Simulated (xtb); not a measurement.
# C3H8BSi− (SMILES C#C[BH2-]C[SiH3]) at GFN1-xTB

Aim: the energy change on altering one bond length of C3H8BSi− at GFN1-xTB, from 2 runs. 

The calculation is run with xtb 6.7.1.

4 further runs of the same task are left out: 4 set aside as unsound or not needed.

## (1) Starting point

C3H8BSi− has 13 atoms, charge -1, and is taken as a singlet. As SMILES, `C#C[BH2-]C[SiH3]`. The shape is that of a GFN2-xTB optimisation. This is one conformer, not always the lowest.

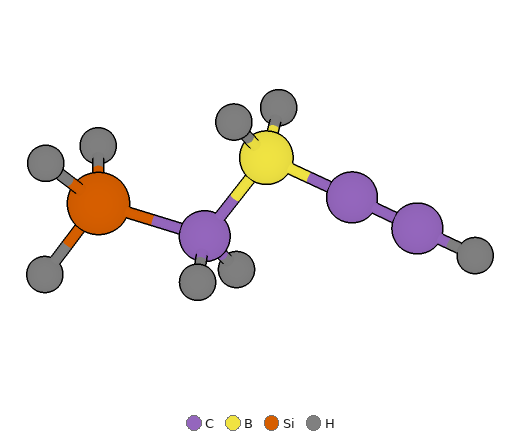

The structure, seen from a chosen angle (carbon purple, boron yellow, silicon orange, hydrogen grey).

## (2) Energy and gradient at GFN1-xTB

input.inp reads:

```
$chrg -1
$spin 0
$end
```

coord reads:

```
$coord
     -4.312619578053      3.959694327018      1.928106462217  c
     -2.900238272508      2.180630564251      1.798055510320  c
     -1.042051676902     -0.124117211865      1.612106459657  b
      0.603143887197      0.198270064996     -1.078542288369  c
      2.959235522119     -2.349269723612     -1.699865340885  si
     -5.567775670030      5.515430256378      2.039505817264  h
      0.388603280268     -0.113119005820      3.426016772163  h
     -2.253252739220     -2.091662258303      1.574255245381  h
     -0.718473872583      0.291546946507     -2.674245925264  h
      1.584044026706      2.026107659040     -1.059720616168  h
      4.394728178168     -2.022101439656     -4.111684999222  h
      1.880239699480     -4.908185663491     -1.960080628246  h
      4.984436112619     -2.563262309965      0.206112428413  h
$end
```

Command:

```console
$ xtb coord --input input.inp --gfn 1 --grad --parallel 1 | tee run.log
```

Standard output:

```text
* xtb version 6.7.1
   ID    Z sym.   atoms
    1    6 c      1, 2, 4
    2    5 b      3
    3   14 si     5
    4    1 h      6-13

           -------------------------------------------------
          |                Calculation Setup                |
           -------------------------------------------------

          program call               : xtb coord --input input.inp --gfn 1 --grad --parallel 1
          coordinate file            : coord
          omp threads                :                     1

           -------------------------------------------------
          |                 G F N 1 - x T B                 |
           -------------------------------------------------

      * Hamiltonian:
        H0-scaling (s, p, d)           1.850000    2.250000    2.000000
        zeta-weighting                 0.000000
      * Dispersion:
        s8                             2.400000
        a1                             0.630000
        a2                             5.000000
        s9                             0.000000
      * Repulsion:
        kExp                           1.500000
        rExp                           1.000000
      * Coulomb:
        alpha                          2.000000
        third order                    atomic
        anisotropic                    false
      * Halogen bond correction:
        rad-scale                      1.300000
        damping                        0.440000

          ...................................................
          :                      SETUP                      :
          :.................................................:
          :  # basis functions                  42          :
          :  # atomic orbitals                  41          :
          :  # shells                           27          :
          :  # electrons                        28          :
          :  # halogen bonds                     0          :
          :  max. iterations                   250          :
          :  Hamiltonian                  GFN1-xTB          :
          :  restarted?                      false          :
          :  GBSA solvation                  false          :
          :  PC potential                    false          :
          :  electronic temp.          300.0000000     K    :
          :  accuracy                    1.0000000          :
          :  -> integral cutoff          0.2500000E+02      :
          :  -> integral neglect         0.1000000E-07      :
          :  -> SCF convergence          0.1000000E-05 Eh   :
          :  -> wf. convergence          0.2000000E-04 e    :
          :  Broyden damping             0.4000000          :
          :  net charge                         -1          :
          :  unpaired electrons                  0          :
          ...................................................

 iter      E             dE          RMSdq      gap      omega  full diag
   1    -14.2785638 -0.142786E+02  0.867E+00    5.16       0.0  T
   2    -14.3058888 -0.273250E-01  0.516E+00    5.31       1.0  T
   3    -14.3057094  0.179373E-03  0.745E-01    5.02       1.0  T
   4    -14.3080303 -0.232090E-02  0.160E-01    5.19       1.0  T
   5    -14.3082094 -0.179046E-03  0.321E-02    5.24       1.0  T
   6    -14.3082120 -0.260133E-05  0.732E-03    5.24       3.8  T
   7    -14.3082121 -0.121268E-06  0.153E-03    5.23      18.1  T
   8    -14.3082121 -0.190537E-08  0.362E-04    5.23      76.6  T
   9    -14.3082121 -0.269635E-09  0.728E-05    5.23     381.2  T
  10    -14.3082121 -0.286633E-10  0.130E-05    5.23    2135.0  T

   *** convergence criteria satisfied after 10 iterations ***

         #    Occupation            Energy/Eh            Energy/eV
      -------------------------------------------------------------
         1        2.0000           -0.4715088             -12.8304
       ...           ...                  ...                  ...
         8        2.0000           -0.3144241              -8.5559
         9        2.0000           -0.2973958              -8.0926
        10        2.0000           -0.2730548              -7.4302
        11        2.0000           -0.2708868              -7.3712
        12        2.0000           -0.2479901              -6.7482
        13        2.0000           -0.2334990              -6.3538
        14        2.0000           -0.2227829              -6.0622 (HOMO)
        15                         -0.0304599              -0.8289 (LUMO)
        16                         -0.0126761              -0.3449
        17                         -0.0094973              -0.2584
        18                          0.0072408               0.1970
        19                          0.0085025               0.2314
       ...                                ...                  ...
        41                          1.5760577              42.8867
      -------------------------------------------------------------
                  HL-Gap            0.1923230 Eh            5.2334 eV
             Fermi-level           -0.1266214 Eh           -3.4455 eV

 SCC (total)                   0 d,  0 h,  0 min,  0.008 sec
 SCC setup                      ...        0 min,  0.000 sec (  0.731%)
 Dispersion                     ...        0 min,  0.000 sec (  0.351%)
 classical contributions        ...        0 min,  0.000 sec (  0.156%)
 integral evaluation            ...        0 min,  0.002 sec ( 23.598%)
 iterations                     ...        0 min,  0.002 sec ( 25.128%)
 molecular gradient             ...        0 min,  0.004 sec ( 48.809%)
 printout                       ...        0 min,  0.000 sec (  1.164%)

         :::::::::::::::::::::::::::::::::::::::::::::::::::::
         ::                     SUMMARY                     ::
         :::::::::::::::::::::::::::::::::::::::::::::::::::::
         :: total energy             -14.075454717768 Eh    ::
         :: gradient norm              0.026312329112 Eh/a0 ::
         :: HOMO-LUMO gap              5.233376490777 eV    ::
         ::.................................................::
         :: SCC energy               -14.308212097664 Eh    ::
         :: -> electrostatic           0.095963689333 Eh    ::
         :: repulsion energy           0.237186642901 Eh    ::
         :: dispersion energy         -0.004429263004 Eh    ::
         :: halogen bond corr.         0.000000000000 Eh    ::
         :: add. restraining           0.000000000000 Eh    ::
         :: total charge              -1.000000000000 e     ::
         :::::::::::::::::::::::::::::::::::::::::::::::::::::

           -------------------------------------------------
          |                Property Printout                |
           -------------------------------------------------

    * Orbital Energies and Occupations

         #    Occupation            Energy/Eh            Energy/eV
      -------------------------------------------------------------
         1        2.0000           -0.4715088             -12.8304
         2        2.0000           -0.4285323             -11.6610
         3        2.0000           -0.4199455             -11.4273
         4        2.0000           -0.3864150             -10.5149
         5        2.0000           -0.3590196              -9.7694
         6        2.0000           -0.3428122              -9.3284
         7        2.0000           -0.3205077              -8.7215
         8        2.0000           -0.3144241              -8.5559
         9        2.0000           -0.2973958              -8.0926
        10        2.0000           -0.2730548              -7.4302
        11        2.0000           -0.2708868              -7.3712
        12        2.0000           -0.2479901              -6.7482
        13        2.0000           -0.2334990              -6.3538
        14        2.0000           -0.2227829              -6.0622 (HOMO)
        15                         -0.0304599              -0.8289 (LUMO)
        16                         -0.0126761              -0.3449
        17                         -0.0094973              -0.2584
        18                          0.0072408               0.1970
        19                          0.0085025               0.2314
        20                          0.0735713               2.0020
        21                          0.0744857               2.0269
        22                          0.0750805               2.0430
        23                          0.0850444               2.3142
        24                          0.0884275               2.4062
        25                          0.0987251               2.6864
       ...                                ...                  ...
        41                          1.5760577              42.8867
      -------------------------------------------------------------
                  HL-Gap            0.1923230 Eh            5.2334 eV
             Fermi-level           -0.1266214 Eh           -3.4455 eV

  Mulliken/CM5 charges         n(s)   n(p)   n(d)
     1c    -0.22737 -0.27627   1.081  3.146  0.000
     2c    -0.07846 -0.02585   1.203  2.875  0.000
     3b    -0.04086 -0.35463   0.887  2.154  0.000
     4c    -0.16650 -0.18247   1.034  3.132  0.000
     5si    0.07998 -0.21141   1.269  2.102  0.549
     6h    -0.00681  0.04750   1.007  0.000  0.000
     7h    -0.14570 -0.04715   1.146  0.000  0.000
     8h    -0.14587 -0.04739   1.146  0.000  0.000
     9h     0.01990  0.08155   0.980  0.000  0.000
    10h     0.01994  0.08156   0.980  0.000  0.000
    11h    -0.11891 -0.04069   1.119  0.000  0.000
    12h    -0.09463 -0.01234   1.095  0.000  0.000
    13h    -0.09469 -0.01240   1.095  0.000  0.000

Wiberg/Mayer (AO) data.
largest (>0.10) Wiberg bond orders for each atom

 ---------------------------------------------------------------------------
     #   Z sym  total        # sym  WBO       # sym  WBO       # sym  WBO
 ---------------------------------------------------------------------------
     1   6 c    3.963 --     2 c    2.885     6 h    0.984
     2   6 c    3.907 --     1 c    2.885     3 b    0.971
     3   5 b    3.735 --     2 c    0.971     8 h    0.914     7 h    0.914
                             4 c    0.808     5 si   0.101
     4   6 c    3.938 --     5 si   1.215     9 h    0.915    10 h    0.914
                             3 b    0.808
     5  14 si   4.337 --     4 c    1.215    13 h    0.947    12 h    0.947
                            11 h    0.942     3 b    0.101
     6   1 h    1.000 --     1 c    0.984
     7   1 h    0.982 --     3 b    0.914
     8   1 h    0.982 --     3 b    0.914
     9   1 h    1.010 --     4 c    0.915
    10   1 h    1.010 --     4 c    0.914
    11   1 h    0.984 --     5 si   0.942
    12   1 h    0.989 --     5 si   0.947
    13   1 h    0.989 --     5 si   0.947
 ---------------------------------------------------------------------------

Topologies differ in total number of bonds
Writing topology from bond orders to xtbtopo.mol

 dipole moment from electron density (au)
     X       Y       Z
   0.5396   0.2566  -1.0476  total (Debye):    3.065

           -------------------------------------------------
          | TOTAL ENERGY              -14.075454717768 Eh   |
          | GRADIENT NORM               0.026312329112 Eh/α |
          | HOMO-LUMO GAP               5.233376490777 eV   |
           -------------------------------------------------

------------------------------------------------------------------------
------------------------------------------------------------------------
 total:
 * wall-time:     0 d,  0 h,  0 min,  0.013 sec
 *  cpu-time:     0 d,  0 h,  0 min,  0.013 sec
 * ratio c/w:     1.000 speedup
 SCF:
 * wall-time:     0 d,  0 h,  0 min,  0.008 sec
 *  cpu-time:     0 d,  0 h,  0 min,  0.008 sec
 * ratio c/w:     1.000 speedup
```

Standard error:

```text
normal termination of xtb
```

Run time: 0.03 s. Hardware: 1 thread of Intel Xeon 6975P-C (Granite Rapids), shared host.

(Part 1 of 2 ends here.)
